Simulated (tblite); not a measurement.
**Geometry relaxation of C₄H₉BrFSi (part 1 of 4)**

The run: geometry relaxation of C₄H₉BrFSi, multiplicity 2. Method and program: GFN2-xTB geometry optimisation, gas phase (tblite 0.8.0).

It belongs to a series of runs on one base structure; here: H removed from sp3 C.

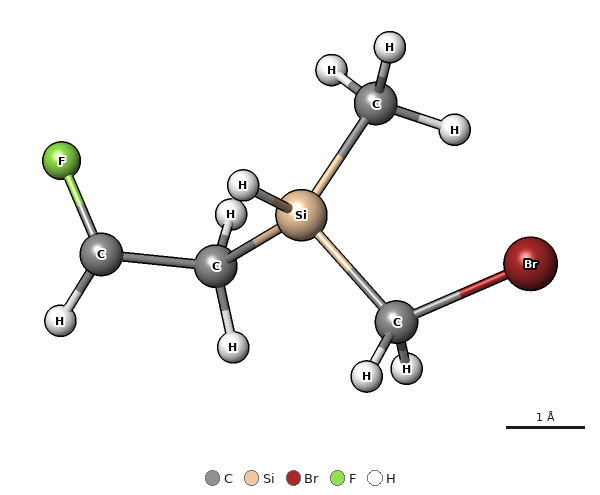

Figure 1. The input geometry (ball-and-stick view, seen at a tilt).

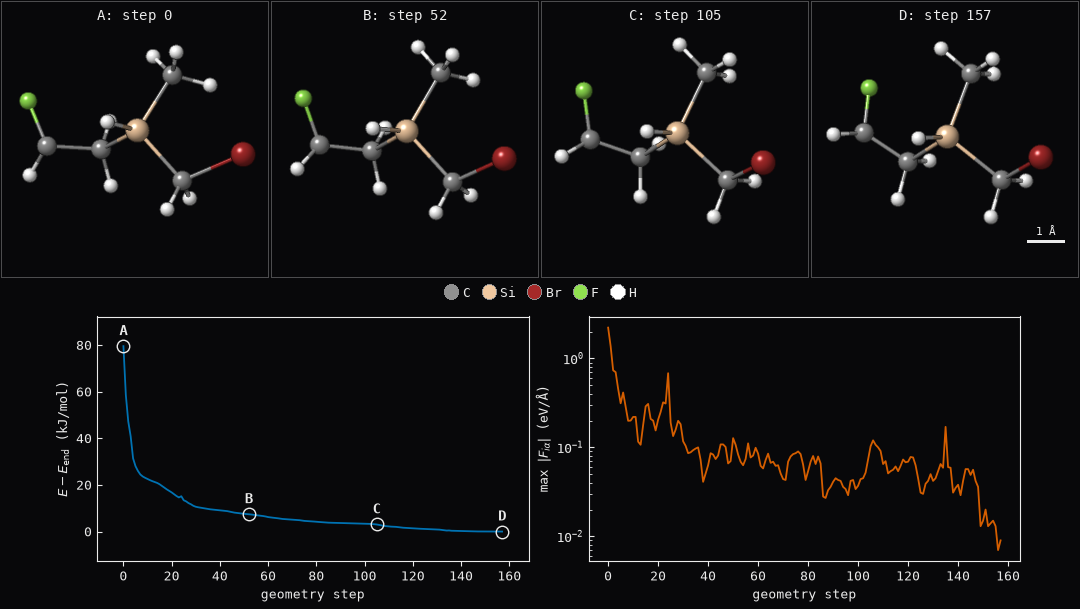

Figure 2. Frames of the relaxation (ball-and-stick view, seen at a tilt) above the curves, on which the letters mark them (steps are counted from 0).

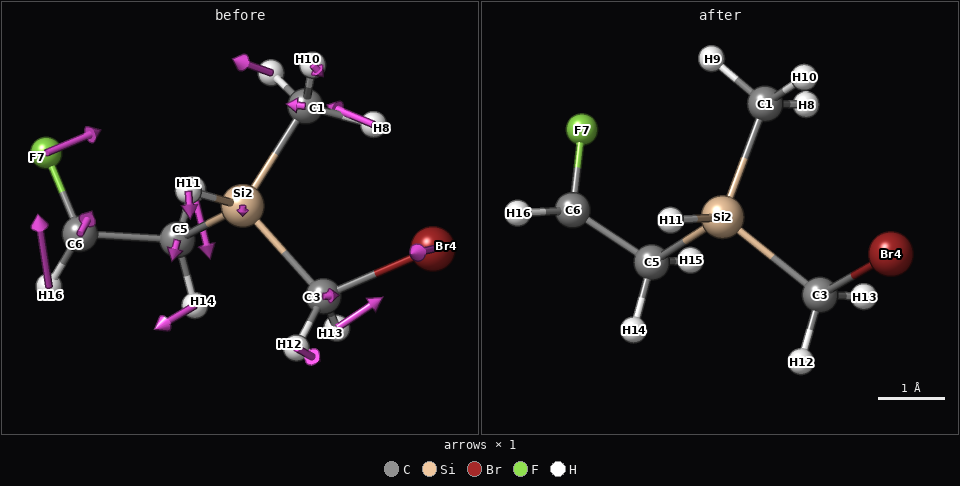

Figure 3. Before (left) and after (right) the relaxation, at one scale (ball-and-stick view, seen at a tilt). The pink arrows give the displacements, at true length. The atom that moves furthest after the best rigid fit is H16 (1.43 Å). By element the largest moves are H 1.43 Å, F 1.12 Å, Br 0.81 Å, C 0.59 Å, Si 0.18 Å. Among the contacts that change: Si2–C5 1.874 → 1.946 Å, C5–C6 1.509 → 1.455 Å, Si2–C3 1.870 → 1.915 Å, C5–H15 1.134 → 1.090 Å. Among the angles that change: C5–C6–H16 107.0° → 123.5°, Br4–C3–H12 112.6° → 105.8°, H9–C1–H10 113.5° → 107.9°. The energy falls by 79.5 kJ/mol in 157 geometry steps. The largest force component goes from 2.2 to 0.009 eV/Å. (Atoms are counted from 1 in the order of the input.)

The input that produced these results follows, with the program's output.

## The input
```
{"job": {"kind": "relax", "xc": "GFN2-xTB", "basis": "xTB"}, "charge": 0, "multiplicity": 2}
C     -1.140600     1.539100     0.171400
Si    -0.346500    -0.063700    -0.311700
C     -1.408300    -1.445400     0.367600
Br    -3.254600    -0.883600     0.445800
C      1.282800    -0.193000     0.606000
C      2.473800    -0.195600    -0.320400
F      2.950100     1.077600    -0.568400
H     -1.885300     1.366600     0.986800
H     -0.350200     2.236300     0.499500
H     -1.729500     1.912500    -0.697100
H     -0.187800    -0.158300    -1.756200
H     -1.271600    -2.388500    -0.210500
H     -1.076400    -1.658400     1.413600
H      1.310700    -1.074000     1.248600
H      1.365600     0.757800     1.218700
H      3.260300    -0.820400     0.162400
```

The first line tells a small driver script what to run in tblite; the rest is the geometry in Å.

Command:
```bash
OMP_NUM_THREADS=1 python <driver script> task.json out
```

## The program's output
```
step      E/eV     max force
  0    -641.58731    2.261
  1    -641.80503    1.413
  2    -641.92183    0.928
  3    -641.98818    0.861
  4    -642.08616    0.609
  5    -642.12076    0.416
  6    -642.14188    0.441
  7    -642.15780    0.320
  8    -642.16672    0.209
  9    -642.17271    0.204
 10    -642.17801    0.231
 11    -642.18307    0.235
 12    -642.18755    0.171
 13    -642.19136    0.131
 14    -642.19552    0.225
 15    -642.20142    0.346
 16    -642.20898    0.356
 17    -642.21691    0.253
 18    -642.22424    0.232
 19    -642.23085    0.175
 20    -642.23762    0.244
 21    -642.24542    0.260
 22    -642.25357    0.329
 23    -642.25999    0.326
 24    -642.25462    0.916
 25    -642.27253    0.241
 26    -642.27749    0.143
 27    -642.28524    0.197
 28    -642.29044    0.199
 29    -642.29720    0.204
 30    -642.30141    0.145
 31    -642.30374    0.110
 32    -642.30556    0.091
 33    -642.30743    0.097
 34    -642.30950    0.117
 35    -642.31130    0.140
 36    -642.31275    0.123
 37    -642.31383    0.079
 38    -642.31478    0.061
 39    -642.31575    0.061
 40    -642.31681    0.097
 41    -642.31789    0.111
 42    -642.31910    0.096
 43    -642.32070    0.081
 44    -642.32296    0.124
 45    -642.32551    0.160
 46    -642.32746    0.126
 47    -642.32883    0.103
 48    -642.33012    0.086
 49    -642.33147    0.080
 50    -642.33276    0.156
 51    -642.33359    0.114
 52    -642.33477    0.090
 53    -642.33588    0.071
 54    -642.33752    0.089
 55    -642.33882    0.096
 56    -642.34012    0.124
 57    -642.34125    0.120
 58    -642.34284    0.110
 59    -642.34476    0.139
 60    -642.34729    0.118
 61    -642.34891    0.089
 62    -642.35004    0.081
 63    -642.35107    0.095
 64    -642.35254    0.115
 65    -642.35424    0.072
 66    -642.35570    0.074
 67    -642.35646    0.088
 68    -642.35745    0.088
 69    -642.35816    0.072
 70    -642.35879    0.053
 71    -642.35924    0.059
 72    -642.35995    0.096
 73    -642.36109    0.109
 74    -642.36274    0.109
 75    -642.36424    0.105
 76    -642.36492    0.114
 77    -642.36562    0.094
 78    -642.36641    0.069
 79    -642.36716    0.055
 80    -642.36825    0.076
 81    -642.36896    0.088
 82    -642.36980    0.092
 83    -642.37055    0.073
 84    -642.37150    0.092
 85    -642.37213    0.078
 86    -642.37258    0.036
 87    -642.37279    0.033
 88    -642.37297    0.033
 89    -642.37322    0.041
 90    -642.37357    0.045
 91    -642.37394    0.050
 92    -642.37423    0.043
 93    -642.37447    0.047
 94    -642.37475    0.043
 95    -642.37509    0.048
 96    -642.37544    0.038
 97    -642.37573    0.045
 98    -642.37601    0.050
 99    -642.37634    0.047
100    -642.37672    0.044
101    -642.37710    0.045
102    -642.37751    0.054
103    -642.37807    0.071
104    -642.37899    0.097
105    -642.38019    0.122
106    -642.38196    0.125
107    -642.38407    0.117
108    -642.38663    0.114
109    -642.38779    0.100
110    -642.38924    0.075
111    -642.38975    0.084
112    -642.39021    0.063
113    -642.39076    0.058
114    -642.39214    0.060
115    -642.39352    0.072
116    -642.39463    0.071
117    -642.39533    0.071
118    -642.39580    0.076
119    -642.39636    0.070
120    -642.39718    0.070
121    -642.39804    0.083
122    -642.39872    0.091
123    -642.39920    0.071
124    -642.39969    0.051
125    -642.40032    0.036
126    -642.40078    0.037
127    -642.40113    0.039
128    -642.40139    0.045
129    -642.40174    0.057
130    -642.40220    0.054
131    -642.40304    0.061
132    -642.40451    0.064
133    -642.40637    0.070
134    -642.40720    0.065
135    -642.40675    0.181
136    -642.40802    0.082
137    -642.40826    0.062
138    -642.40856    0.041
139    -642.40882    0.041
140    -642.40909    0.039
141    -642.40939    0.042
142    -642.40973    0.054
143    -642.41002    0.063
144    -642.41039    0.067
145    -642.41074    0.049
146    -642.41101    0.056
147    -642.41117    0.042
148    -642.41127    0.036
149    -642.41133    0.016
150    -642.41138    0.018
151    -642.41143    0.021
152    -642.41147    0.016
153    -642.41151    0.018
154    -642.41157    0.018
155    -642.41162    0.016
156    -642.41166    0.010
157    -642.41168    0.010
```

## Trajectory as extended XYZ (Å, eV, eV/Å), 50 of the 158 frames kept, from step=0 to step=157
```
16
Properties=species:S:1:pos:R:3:forces:R:3 step=0 energy=-641.58731
C    -1.1406    1.5391    0.1714   -0.9060   0.7390   0.2430
Si   -0.3465   -0.0637   -0.3117    0.0900   0.0980  -0.9200
C    -1.4083   -1.4454    0.3676    0.5040  -1.3490   0.6820
Br   -3.2546   -0.8836    0.4458   -0.2570  -0.4850  -0.1110
C     1.2828   -0.1930    0.6060    1.1510   0.9920   0.0960
C     2.4738   -0.1956   -0.3204    0.3700   0.2170   2.2200
F     2.9501    1.0776   -0.5684   -0.3380  -0.9460  -0.1520
H    -1.8853    1.3666    0.9868    0.7380   0.4830  -0.4920
H    -0.3502    2.2363    0.4995   -0.8320   0.0300  -0.2880
H    -1.7295    1.9125   -0.6971    0.5600   0.1810   0.7880
H    -0.1878   -0.1583   -1.7562    0.0210  -0.1590  -0.2070
H    -1.2716   -2.3885   -0.2105   -0.5790   0.6270   0.4230
H    -1.0764   -1.6584    1.4136   -0.5190   0.0200  -0.6540
H     1.3107   -1.0740    1.2486    0.1380   0.2080  -0.0850
H     1.3656    0.7578    1.2187   -0.0690  -1.0690  -0.3580
H     3.2603   -0.8204    0.1624   -0.0730   0.4130  -1.1860
16
Properties=species:S:1:pos:R:3:forces:R:3 step=3 energy=-641.98818
C    -1.1611    1.5560    0.1747    0.2260  -0.2250  -0.1430
Si   -0.3442   -0.0565   -0.3423    0.0520  -0.0160   0.0140
C    -1.3875   -1.4776    0.3852   -0.1020   0.3980  -0.1900
Br   -3.2661   -0.9206    0.4382   -0.0300  -0.3860  -0.0740
C     1.3121   -0.1701    0.6161   -0.4510  -0.1830   0.1050
C     2.4945   -0.1803   -0.2145    0.2870  -0.0100   0.0340
F     2.9389    1.0396   -0.5854    0.1100   0.2190  -0.2990
H    -1.8593    1.3955    0.9782   -0.1430   0.1520   0.2980
H    -0.3970    2.2504    0.4850   -0.0690   0.4270   0.0050
H    -1.7109    1.9385   -0.6664   -0.1890   0.4350  -0.1370
H    -0.1854   -0.1705   -1.7805    0.0220  -0.1340  -0.2330
H    -1.3066   -2.3785   -0.1972   -0.2170  -0.3220  -0.0780
H    -1.1002   -1.6676    1.4048   -0.0550  -0.2070   0.3440
H     1.3185   -1.0543    1.2413    0.0030  -0.0720   0.1560
H     1.3607    0.7222    1.2198   -0.1460   0.3190   0.5010
H     3.2858   -0.8173    0.0990    0.7010  -0.3960  -0.3040
16
Properties=species:S:1:pos:R:3:forces:R:3 step=6 energy=-642.14188
C    -1.1615    1.5628    0.1641   -0.0710   0.3030   0.0030
Si   -0.3368   -0.0537   -0.3686    0.0100   0.0280   0.1160
C    -1.3853   -1.4759    0.3841   -0.1510  -0.1390   0.0080
Br   -3.2822   -0.9948    0.4230   -0.1140  -0.0540  -0.0320
C     1.3108   -0.1650    0.6381    0.4140   0.0030   0.1520
C     2.5530   -0.1677   -0.1228    0.0810   0.0270  -0.1820
F     2.9402    1.0263   -0.6337    0.0600   0.0130  -0.1000
H    -1.8502    1.4341    0.9981    0.0160  -0.0620  -0.0920
H    -0.4393    2.3091    0.4729    0.1750   0.0710  -0.0030
H    -1.7187    2.0056   -0.6541   -0.1600  -0.0090  -0.0340
H    -0.1814   -0.1971   -1.8221   -0.0100  -0.0690   0.1310
H    -1.3564   -2.3990   -0.1899    0.1250  -0.0010   0.0360
H    -1.1278   -1.6956    1.4231   -0.0080   0.0220  -0.1760
H     1.3209   -1.0524    1.2592   -0.1060  -0.1040   0.1480
H     1.3336    0.7240    1.2774   -0.1930  -0.0470   0.1110
H     3.3736   -0.8518    0.0072   -0.0700   0.0150  -0.0870
16
Properties=species:S:1:pos:R:3:forces:R:3 step=10 energy=-642.17801
C    -1.1619    1.5948    0.1579    0.0680  -0.0800  -0.0360
Si   -0.3325   -0.0441   -0.3486   -0.0030   0.0110   0.0670
C    -1.4014   -1.4825    0.3769    0.0420   0.0700  -0.0510
Br   -3.3049   -1.0209    0.4135   -0.0100  -0.0460  -0.0440
C     1.3462   -0.1676    0.6621   -0.2200  -0.0180  -0.0670
C     2.5708   -0.1608   -0.1248   -0.0300   0.0270   0.0770
F     2.9510    1.0255   -0.6607   -0.0220  -0.0430  -0.0250
H    -1.8458    1.4374    0.9896    0.0220   0.0540   0.0030
H    -0.4268    2.3336    0.4668   -0.0330   0.0340  -0.0630
H    -1.7436    2.0205   -0.6551    0.0130  -0.0030   0.0160
H    -0.1818   -0.2143   -1.8031    0.0120  -0.0290   0.1740
H    -1.3463   -2.4086   -0.1881    0.0670   0.0180  -0.0550
H    -1.1358   -1.7000    1.4090   -0.0430   0.0030   0.0250
H     1.3143   -1.0611    1.2813    0.1200   0.0120  -0.0070
H     1.3066    0.7148    1.3081    0.0860  -0.0220   0.0760
H     3.3844   -0.8579   -0.0287   -0.0680   0.0120  -0.0900
16
Properties=species:S:1:pos:R:3:forces:R:3 step=13 energy=-642.19136
C    -1.1556    1.6043    0.1508   -0.0470   0.0260   0.0420
Si   -0.3315   -0.0359   -0.3270   -0.0560  -0.0790  -0.0160
C    -1.4027   -1.4803    0.3683   -0.0500  -0.0320   0.0670
Br   -3.3196   -1.0439    0.3999    0.0990  -0.0350  -0.0720
C     1.3404   -0.1689    0.6700    0.0350   0.0270   0.0550
C     2.5721   -0.1506   -0.1059    0.0110   0.0140  -0.0250
F     2.9515    1.0160   -0.6804   -0.1070   0.0530  -0.0100
H    -1.8364    1.4496    0.9832   -0.0120   0.0460   0.1070
H    -0.4276    2.3515    0.4514    0.0150   0.0420  -0.0450
H    -1.7528    2.0271   -0.6510    0.0420  -0.0340  -0.0790
H    -0.1793   -0.2294   -1.7675    0.0520  -0.0190  -0.0500
H    -1.3304   -2.4082   -0.1954    0.0420   0.0910  -0.0530
H    -1.1490   -1.7016    1.4028   -0.0370   0.0010   0.0370
H     1.3302   -1.0610    1.2894    0.0500  -0.0840  -0.0160
H     1.3055    0.6994    1.3335    0.0630   0.0670   0.0740
H     3.3776   -0.8592   -0.0661   -0.0980  -0.0860  -0.0170
16
Properties=species:S:1:pos:R:3:forces:R:3 step=16 energy=-642.20898
C    -1.1550    1.6201    0.1493   -0.0540   0.0660   0.0490
Si   -0.3399   -0.0366   -0.2978    0.1030   0.1530   0.0320
C    -1.4115   -1.4814    0.3696    0.0650  -0.0580   0.0590
Br   -3.3218   -1.0847    0.3629   -0.0920   0.0450  -0.0830
C     1.3377   -0.1661    0.6944    0.3080   0.0120   0.1790
C     2.5740   -0.1323   -0.0800   -0.0590   0.0000  -0.0240
F     2.9266    1.0129   -0.7107   -0.1180   0.0360   0.0170
H    -1.8245    1.4808    0.9976    0.0220   0.0910  -0.0010
H    -0.4285    2.3849    0.4180    0.0020  -0.0850  -0.0230
H    -1.7554    2.0283   -0.6610    0.0190  -0.1150  -0.0020
H    -0.1634   -0.2557   -1.7283    0.0530   0.0020  -0.1460
H    -1.2987   -2.3891   -0.2181    0.0150  -0.0040   0.0270
H    -1.1764   -1.7058    1.4059    0.0040  -0.0780   0.0630
H     1.3651   -1.0759    1.2950   -0.0820   0.0370  -0.0510
H     1.3194    0.6896    1.3852   -0.0300  -0.0840  -0.0750
H     3.3448   -0.8799   -0.1259   -0.1560  -0.0180  -0.0210
16
Properties=species:S:1:pos:R:3:forces:R:3 step=19 energy=-642.23085
C    -1.1574    1.6446    0.1528    0.0790  -0.0860  -0.0330
Si   -0.3347   -0.0213   -0.2536    0.1550   0.0100  -0.0400
C    -1.4129   -1.4852    0.3778    0.1260   0.0950  -0.0140
Br   -3.3334   -1.1282    0.2997   -0.0080   0.0550  -0.0730
C     1.3627   -0.1625    0.7427   -0.1150  -0.0250  -0.0980
C     2.5690   -0.1099   -0.0604    0.0850  -0.0140   0.0100
F     2.8739    1.0172   -0.7456   -0.0810  -0.0110   0.0260
H    -1.8089    1.5351    1.0186   -0.0070   0.1040  -0.0510
H    -0.4241    2.4165    0.3710    0.0120  -0.0310   0.0250
H    -1.7577    2.0079   -0.6777   -0.0540  -0.0820   0.0580
H    -0.1336   -0.2867   -1.6864    0.0340   0.1020   0.0540
H    -1.2492   -2.3625   -0.2441   -0.0420  -0.0700   0.1550
H    -1.2117   -1.7228    1.4189   -0.0030  -0.1170  -0.0120
H     1.4015   -1.0958    1.2989   -0.1030   0.0220   0.0790
H     1.3383    0.6722    1.4482   -0.0140   0.0030   0.0370
H     3.2706   -0.9095   -0.2047   -0.0630   0.0440  -0.1240
```

Cost: the GFN2-xTB geometry optimisation behind this (16 atoms in its input) took 1 s on one thread of Arm Neoverse V2, with a peak memory of 0.18 GiB. The host was shared, so the time is rough.
